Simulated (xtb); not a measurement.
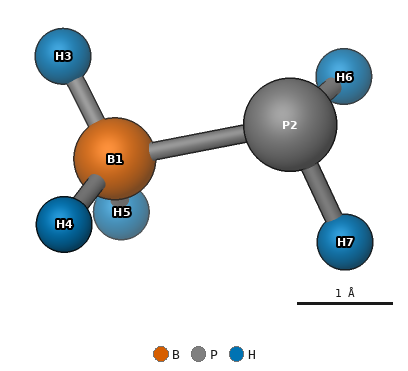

*The input geometry (ball-and-stick view, seen at a tilt; atoms are numbered from 1 in the order of the input).*

## Run report: BPH5 (charge −1), frequency calculation

System: BPH5, charge −1, SMILES [BH3-]P.
Method: GFN2-xTB (xtb 6.7.1 later snapshot).

The geometry was optimised with GFN2-xTB.

## The input (start.xyz)
```
7
BH5P
B     -0.505609    -0.520842    -0.362007
P      0.697909     0.300647     0.997893
H     -1.586274    -0.645266     0.172149
H     -0.027293    -1.601631    -0.629869
H     -0.557757     0.204820    -1.328686
H      0.221981     1.601643     0.970273
H      1.757033     0.660638     0.180256
```

## File xtb.inp
```
$hess
   sccacc=30
$end
```

Run as:
```bash
xtb start.xyz --gfn 2 --chrg -1 --hess --input xtb.inp -P 1 > out.txt
```

## Log
```
* xtb version 6.7.1
   ID    Z sym.   atoms
    1    5 B      1
    2   15 P      2
    3    1 H      3-7

           -------------------------------------------------
          |                Calculation Setup                |
           -------------------------------------------------

          program call               : xtb start.xyz --gfn 2 --chrg -1 --hess --input xtb.inp -P 1
          coordinate file            : start.xyz
          omp threads                :                     1

           -------------------------------------------------
          |                 G F N 2 - x T B                 |
           -------------------------------------------------

      * Hamiltonian:
        H0-scaling (s, p, d)           1.850000    2.230000    2.230000
        zeta-weighting                 0.500000
      * Dispersion:
        s8                             2.700000
        a1                             0.520000
        a2                             5.000000
        s9                             5.000000
      * Repulsion:
        kExp                           1.500000    1.000000
        rExp                           1.000000
      * Coulomb:
        alpha                          2.000000
        third order                    shell-resolved
        anisotropic                    true
        a3                             3.000000
        a5                             4.000000
        cn-shift                       1.200000
        cn-exp                         4.000000
        max-rad                        5.000000

          ...................................................
          :                      SETUP                      :
          :.................................................:
          :  # basis functions                  19          :
          :  # atomic orbitals                  18          :
          :  # shells                           10          :
          :  # electrons                        14          :
          :  max. iterations                   250          :
          :  Hamiltonian                  GFN2-xTB          :
          :  restarted?                      false          :
          :  GBSA solvation                  false          :
          :  PC potential                    false          :
          :  electronic temp.          300.0000000     K    :
          :  accuracy                    1.0000000          :
          :  -> integral cutoff          0.2500000E+02      :
          :  -> integral neglect         0.1000000E-07      :
          :  -> SCF convergence          0.1000000E-05 Eh   :
          :  -> wf. convergence          0.1000000E-03 e    :
          :  Broyden damping             0.4000000          :
          :  net charge                         -1          :
          :  unpaired electrons                  0          :
          ...................................................

 iter      E             dE          RMSdq      gap      omega  full diag
   1     -6.0822327 -0.608223E+01  0.120E+01    3.71       0.0  T
   2     -6.4990476 -0.416815E+00  0.795E+00    4.89       1.0  T
   3     -6.5421793 -0.431318E-01  0.371E+00    4.35       1.0  T
   4     -6.5282668  0.139126E-01  0.238E+00    4.40       1.0  T
   5     -6.5497240 -0.214573E-01  0.995E-01    4.18       1.0  T
   6     -6.5527355 -0.301150E-02  0.276E-01    4.22       1.0  T
   7     -6.5527198  0.157350E-04  0.114E-01    4.25       1.0  T
   8     -6.5528002 -0.804383E-04  0.146E-02    4.25       2.6  T
   9     -6.5528002  0.821251E-08  0.632E-03    4.25       6.0  T
  10     -6.5528003 -0.973013E-07  0.566E-04    4.25      66.7  T
  11     -6.5528003  0.265190E-08  0.762E-04    4.25      49.6  T

   *** convergence criteria satisfied after 11 iterations ***

         #    Occupation            Energy/Eh            Energy/eV
      -------------------------------------------------------------
         1        2.0000           -0.4364131             -11.8754
         2        2.0000           -0.2824558              -7.6860
         3        2.0000           -0.2655116              -7.2249
         4        2.0000           -0.2348547              -6.3907
         5        2.0000           -0.1974509              -5.3729
         6        2.0000           -0.1944401              -5.2910
         7        2.0000           -0.1578103              -4.2942 (HOMO)
         8                         -0.0017547              -0.0477 (LUMO)
         9                          0.0604492               1.6449
        10                          0.1485648               4.0427
        11                          0.1996078               5.4316
        12                          0.2056563               5.5962
       ...                                ...                  ...
        18                          1.1388028              30.9884
      -------------------------------------------------------------
                  HL-Gap            0.1560556 Eh            4.2465 eV
             Fermi-level           -0.0797825 Eh           -2.1710 eV

 SCC (total)                   0 d,  0 h,  0 min,  0.002 sec
 SCC setup                      ...        0 min,  0.000 sec (  2.504%)
 Dispersion                     ...        0 min,  0.000 sec (  1.121%)
 classical contributions        ...        0 min,  0.000 sec (  0.250%)
 integral evaluation            ...        0 min,  0.000 sec ( 12.150%)
 iterations                     ...        0 min,  0.001 sec ( 59.413%)
 molecular gradient             ...        0 min,  0.000 sec ( 20.049%)
 printout                       ...        0 min,  0.000 sec (  4.029%)

         :::::::::::::::::::::::::::::::::::::::::::::::::::::
         ::                     SUMMARY                     ::
         :::::::::::::::::::::::::::::::::::::::::::::::::::::
         :: total energy              -6.504050001126 Eh    ::
         :: gradient norm              0.000009192286 Eh/a0 ::
         :: HOMO-LUMO gap              4.246489107306 eV    ::
         ::.................................................::
         :: SCC energy                -6.552800019327 Eh    ::
         :: -> isotropic ES            0.143802194504 Eh    ::
         :: -> anisotropic ES          0.004916303391 Eh    ::
         :: -> anisotropic XC          0.004316872691 Eh    ::
         :: -> dispersion             -0.004622779712 Eh    ::
         :: repulsion energy           0.048750018200 Eh    ::
         :: add. restraining           0.000000000000 Eh    ::
         :: total charge              -1.000000000000 e     ::
         :::::::::::::::::::::::::::::::::::::::::::::::::::::

           -------------------------------------------------
          |                Numerical Hessian                |
           -------------------------------------------------
step length          :   0.00500
SCC accuracy         :  30.00000
Hessian scale factor :   1.00000
frozen atoms in %    :   0.00000    0
RMS gradient         :   0.00001
estimated CPU  time      0.00 min

writing file <hessian>, containing the non-mass-weighted Hessian matrix in atomic units (Eₕ/Bohr²).

 projected vibrational frequencies (cm⁻¹)
eigval :       -0.00    -0.00    -0.00     0.00     0.00     0.00
eigval :      228.37   508.64   550.31   603.37   849.73   876.34
eigval :     1103.55  1188.49  1230.17  1242.23  2202.80  2214.45
eigval :     2231.30  2279.28  2331.29
           -------------------------------------------------
          |                Property Printout                |
           -------------------------------------------------

    * Orbital Energies and Occupations

         #    Occupation            Energy/Eh            Energy/eV
      -------------------------------------------------------------
         1        2.0000           -0.4364112             -11.8754
         2        2.0000           -0.2824472              -7.6858
         3        2.0000           -0.2655101              -7.2249
         4        2.0000           -0.2348517              -6.3906
         5        2.0000           -0.1974444              -5.3727
         6        2.0000           -0.1944341              -5.2908
         7        2.0000           -0.1578062              -4.2941 (HOMO)
         8                         -0.0017528              -0.0477 (LUMO)
         9                          0.0604534               1.6450
        10                          0.1485671               4.0427
        11                          0.1996103               5.4317
        12                          0.2056583               5.5962
        13                          0.3732669              10.1571
        14                          0.4696253              12.7792
        15                          0.4903039              13.3418
        16                          0.5905274              16.0691
        17                          0.9546725              25.9780
        18                          1.1388046              30.9885
      -------------------------------------------------------------
                  HL-Gap            0.1560534 Eh            4.2464 eV
             Fermi-level           -0.0797795 Eh           -2.1709 eV

     #   Z          covCN         q      C6AA      α(0)
     1   5          3.705     0.268    18.247     6.911
     2  15          2.897    -0.538   186.748    24.555
     3   1          0.920    -0.244    14.862     6.029
     4   1          0.920    -0.244    14.862     6.029
     5   1          0.921    -0.244    14.854     6.027
     6   1          0.977     0.002     3.021     2.716
     7   1          0.977     0.002     3.021     2.716

 Mol. C6AA /au·bohr⁶  :       1083.810548
 Mol. C8AA /au·bohr⁸  :      32642.614585
 Mol. α(0) /au        :         54.984284

Wiberg/Mayer (AO) data.
largest (>0.10) Wiberg bond orders for each atom

 ---------------------------------------------------------------------------
     #   Z sym  total        # sym  WBO       # sym  WBO       # sym  WBO
 ---------------------------------------------------------------------------
     1   5      3.542 --     5      0.909     4      0.901     3      0.901
                             2      0.815
     2  15      2.871 --     6      0.981     7      0.981     1      0.815
     3   1      0.940 --     1      0.901
     4   1      0.940 --     1      0.901
     5   1      0.940 --     1      0.909
     6   1      1.000 --     2      0.981
     7   1      1.000 --     2      0.981
 ---------------------------------------------------------------------------

Topologies differ in total number of bonds
Writing topology from bond orders to xtbtopo.mol

molecular dipole:
                 x           y           z       tot (Debye)
 q only:        0.044       0.381      -0.369
   full:       -0.052       0.470      -0.660       2.065
molecular quadrupole (traceless):
                xx          xy          yy          xz          yz          zz
 q only:       -0.026      -1.461       0.882      -2.374      -1.398      -0.855
  q+dip:        0.059      -1.949       2.052      -4.173      -2.178      -2.111
   full:        0.443      -1.942       2.156      -4.387      -1.707      -2.599

           -------------------------------------------------
          |               Frequency Printout                |
           -------------------------------------------------
 projected vibrational frequencies (cm⁻¹)
eigval :       -0.00    -0.00    -0.00     0.00     0.00     0.00
eigval :      228.37   508.64   550.31   603.37   849.73   876.34
eigval :     1103.55  1188.49  1230.17  1242.23  2202.80  2214.45
eigval :     2231.30  2279.28  2331.29
 reduced masses (amu)
    1:      2.28    2:      3.52    3:      2.59    4:      3.55    5:      1.95    6:      4.19
    7:      1.03    8:      4.65    9:      1.02   10:      1.09   11:      1.24   12:      1.23
   13:      1.18   14:      1.04   15:      1.07   16:      1.07   17:      1.06   18:      1.10
   19:      1.07   20:      1.02   21:      1.04
Molecule has the following symmetry elements: (sigma)
It seems to be the Cs point group
 IR intensities (km·mol⁻¹)
    1:     24.89    2:     19.63    3:     14.81    4:      4.29    5:     13.64    6:      2.25
    7:      2.09    8:      0.18    9:      2.83   10:      7.01   11:     38.01   12:     30.00
   13:    491.74   14:      9.34   15:     96.21   16:    105.12   17:     14.89   18:    367.95
   19:    752.29   20:    191.95   21:    417.15
 Raman intensities (Ä⁴*amu⁻¹)
    1:      0.00    2:      0.00    3:      0.00    4:      0.00    5:      0.00    6:      0.00
    7:      0.00    8:      0.00    9:      0.00   10:      0.00   11:      0.00   12:      0.00
   13:      0.00   14:      0.00   15:      0.00   16:      0.00   17:      0.00   18:      0.00
   19:      0.00   20:      0.00   21:      0.00
 output can be read by thermo (or use thermo option).
 writing <g98.out> molden fake output.
 recommended (thermochemical) frequency scaling factor: 1.0
           -------------------------------------------------
          |             Thermodynamic Functions             |
           -------------------------------------------------

cs  symmetry found (for desy threshold:  0.10E+00) used in thermo

          ...................................................
          :                      SETUP                      :
          :.................................................:
          :  # frequencies                          15      :
          :  # imaginary freq.                       0      :
          :  linear?                             false      :
          :  only rotor calc.                    false      :
          :  symmetry                               cs      :
          :  rotational number                       1      :
          :  scaling factor                  1.0000000      :
          :  rotor cutoff                   50.0000000 cm⁻¹ :
          :  imag. cutoff                  -20.0000000 cm⁻¹ :
          :.................................................:

    mode    ω/cm⁻¹     T·S(HO)/kcal·mol⁻¹    T·S(FR)/kcal·mol⁻¹   T·S(vib)
   ------------------------------------------------------------------------
       1    228.37    -0.56401 ( 99.77%)    -0.60592 (  0.23%)    -0.56411
   ------------------------------------------------------------------------

   temp. (K)  partition function   enthalpy   heat capacity  entropy
                                   cal/mol     cal/K/mol   cal/K/mol   J/K/mol
 298.15  VIB   1.95                  802.790      7.173      4.019
         ROT  0.988E+04              888.727      2.981     21.259
         INT  0.192E+05             1691.517     10.154     25.278
         TR   0.980E+25             1481.212      4.968     37.456
         TOT                        3172.7295    15.1216    62.7342   262.4798

       T/K    H(0)-H(T)+PV         H(T)/Eh          T*S/Eh         G(T)/Eh
   ------------------------------------------------------------------------
    298.15    0.505607E-02    0.498000E-01    0.298070E-01    0.199930E-01
   ------------------------------------------------------------------------

         :::::::::::::::::::::::::::::::::::::::::::::::::::::
         ::                  THERMODYNAMIC                  ::
         :::::::::::::::::::::::::::::::::::::::::::::::::::::
         :: total free energy          -6.484057002390 Eh   ::
         ::.................................................::
         :: total energy               -6.504050003954 Eh   ::
         :: zero point energy           0.044743966908 Eh   ::
         :: G(RRHO) w/o ZPVE           -0.024750965344 Eh   ::
         :: G(RRHO) contrib.            0.019993001564 Eh   ::
         :::::::::::::::::::::::::::::::::::::::::::::::::::::

           -------------------------------------------------
          | TOTAL ENERGY               -6.504050003954 Eh   |
          | TOTAL ENTHALPY             -6.454249970716 Eh   |
          | TOTAL FREE ENERGY          -6.484057002390 Eh   |
          | GRADIENT NORM               0.000008704791 Eh/α |
          | HOMO-LUMO GAP               4.246430507472 eV   |
           -------------------------------------------------

------------------------------------------------------------------------
------------------------------------------------------------------------
 total:
 *  cpu-time:     0 d,  0 h,  0 min,  0.049 sec
 * ratio c/w:     1.000 speedup
 SCF:
 *  cpu-time:     0 d,  0 h,  0 min,  0.002 sec
 * ratio c/w:     0.999 speedup
 analytical hessian:
 *  cpu-time:     0 d,  0 h,  0 min,  0.039 sec
 * ratio c/w:     1.000 speedup
```

## File vibspectrum
```
$vibrational spectrum
#  mode     symmetry     wave number   IR intensity    selection rules
#                         cm**(-1)      (km*mol⁻¹)        IR
     1                      -0.00         0.00000          -
     2                      -0.00         0.00000          -
     3                      -0.00         0.00000          -
     4                       0.00         0.00000          -
     5                       0.00         0.00000          -
     6                       0.00         0.00000          -
     7        a            228.37         2.09147         YES
     8        a            508.64         0.17960         YES
     9        a            550.31         2.82559         YES
    10        a            603.37         7.01284         YES
    11        a            849.73        38.01072         YES
    12        a            876.34        30.00264         YES
    13        a           1103.55       491.74032         YES
    14        a           1188.49         9.34177         YES
    15        a           1230.17        96.20584         YES
    16        a           1242.23       105.12108         YES
    17        a           2202.80        14.89462         YES
    18        a           2214.45       367.95370         YES
    19        a           2231.30       752.28680         YES
    20        a           2279.28       191.95386         YES
    21        a           2331.29       417.15490         YES
$end
```

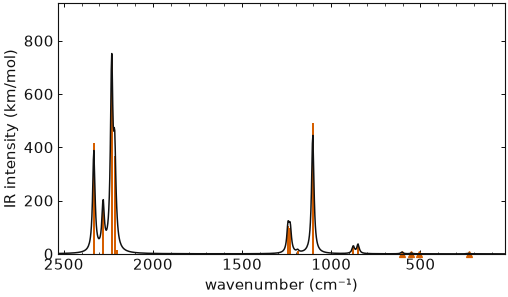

*Harmonic infrared spectrum, unscaled: sticks (degenerate modes added up, dark ones marked on the axis) with a Lorentzian envelope of 16 cm⁻¹ full width, scaled to the tallest stick.*

15 modes from 228 to 2331 cm⁻¹, none imaginary. The strongest line is at 2231 cm⁻¹ (752 km/mol). All modes, in cm⁻¹ (km/mol): 228 (2.1), 509 (0.2), 550 (2.8), 603 (7.0), 850 (38), 876 (30), 1104 (492), 1188 (9.3), 1230 (96), 1242 (105), 2203 (14.9), 2214 (368), 2231 (752), 2279 (192), 2331 (417).

## Key numbers

```csv
quantity,value
outcome,converged
electrons treated,14
total energy,−6.504050 hartree
dispersion energy,−0.004623 hartree
basis functions,19
HOMO,−4.29 eV
LUMO,−0.05 eV
zero-point energy,0.044744 hartree
"wavenumbers, lowest and highest",228 and 2331 cm⁻¹
hardware,"1 thread of Arm Neoverse V1, 24 GiB of memory available, shared host"
peak memory,0.073 GiB
```

## Notes

Settings noted for this run: method = gfn2-xtb; task = frequencies; x = {"hess_scc_accuracy": 30}; geo = {"prev": "A"}. These settings are looser than, or depart from, a standard set-up, so the numbers are not reference values for this system.
